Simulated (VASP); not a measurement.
System: Pb2C, space group Fm-3m.

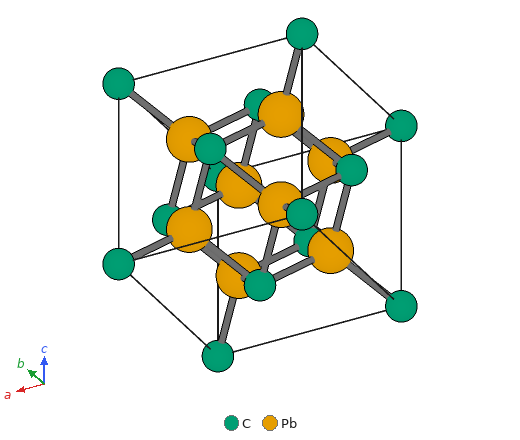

The structure (carbon teal, lead orange). Some periodic images of atoms are drawn too.

The structure is cubic, space group Fm-3m (No. 225). The conventional cell has a = 5.352 Å, b = 5.352 Å, c = 5.352 Å, α = 90.00°, β = 90.00°, γ = 90.00°. Nearest to C lie 8 Pb at 2.32 Å. Nearest to Pb lie 4 C at 2.32 Å. Farther neighbours are not listed.

```xyz
3
Lattice="0.0000 2.6760 2.6760 2.6760 0.0000 2.6760 2.6760 2.6760 0.0000" Properties=species:S:1:pos:R:3 pbc="T T T"
C     0.0000    0.0000    0.0000
Pb    1.3380    1.3380    1.3380
Pb    4.0140    4.0140    4.0140
```

Method: PBEsol; plane waves and PAW (C, Pb_d); invented cell (VASP 6.6.1). Run with PAW datasets (C, Pb_d), PAW release PBE 64, 12×12×12 k-mesh, ENCUT 520 eV, ISMEAR 0, SIGMA 0.02 eV.

Give the electronic bands at this level of theory.

An even count of 32 valence electrons could fill 16 bands, but bands overlap in energy here, so the system is a metal. Of the bands kept, 4 cross the Fermi level on this path.

Electronic bands along the path, in eV, zero at the Fermi level; # counts the bands kept:

```csv
point,#2,#3,#4,#5,#6,#7,#8,#9
Γ,-2.87,-2.87,-2.87,-1.40,-1.40,-1.40,-0.09,6.16
X,-7.90,-7.90,-6.15,-2.93,2.43,4.81,4.81,8.41
W,-11.23,-9.16,-0.34,-0.34,0.30,0.76,6.08,6.08
K,-11.12,-6.88,-4.17,-0.05,1.43,3.14,3.95,7.48
Γ,-2.87,-2.87,-2.87,-1.40,-1.40,-1.40,-0.09,6.16
L,-5.66,-4.36,-4.36,0.75,0.75,1.75,2.23,7.56
U,-11.12,-6.88,-4.17,-0.05,1.43,3.14,3.95,7.48
W,-11.23,-9.16,-0.34,-0.34,0.30,0.76,6.08,6.08
L,-5.66,-4.36,-4.36,0.75,0.75,1.75,2.23,7.56
K,-11.12,-6.88,-4.17,-0.05,1.43,3.14,3.95,7.48
jump to U,-11.12,-6.88,-4.17,-0.05,1.43,3.14,3.95,7.48
X,-7.90,-7.90,-6.15,-2.93,2.43,4.81,4.81,8.41
```

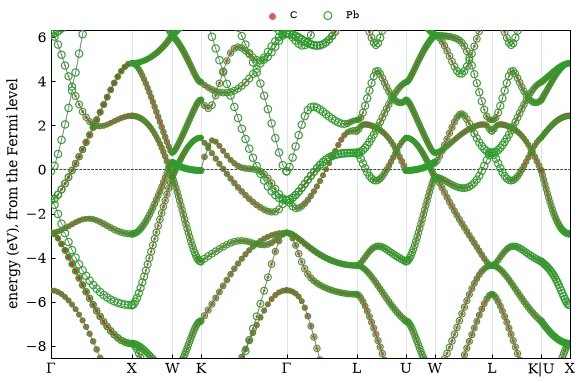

Electronic bands along the path; dots are coloured as in the legend, and their area grows with the weight.

Measured cost of this study's runs, whether or not they are used above (VASP, Pb2C, 3 atoms, cutoff 520 eV), all on 4 MPI ranks of AMD EPYC 9R45 (Zen 5), shared host:

| run | level | k-mesh | wall time |
| --- | --- | --- | --- |
| relaxation of atoms | PBEsol | 10×10×10 | 8.4 s |
| SCF and bands | PBEsol | 12×12×12 | 42 s |
| SCF and bands | PBEsol, spin-orbit | 10×10×10 | 1.7 min |
| SCF | PBE | 6×6×6 | 3.2 s |
| SCF and bands | HSE06 | 6×6×6 | 40 min |

[Lines on the potential files, build, host, timing and source positions are cut from VASP's logs without a mark.]

[Logs are printed without paths, hosts, clocks, repeated set-up lines and the standing remarks that a program may print on its own settings, such as how far it seeks lower states.]

[Hosts, paths, dates, database ids (printed as entryN), source tags and the programs' standing remarks are cut or masked in the printed files.]

[In band tables of VASP the shares of atoms and orbitals are scaled to a sum of 1 inside the atoms' spheres.]
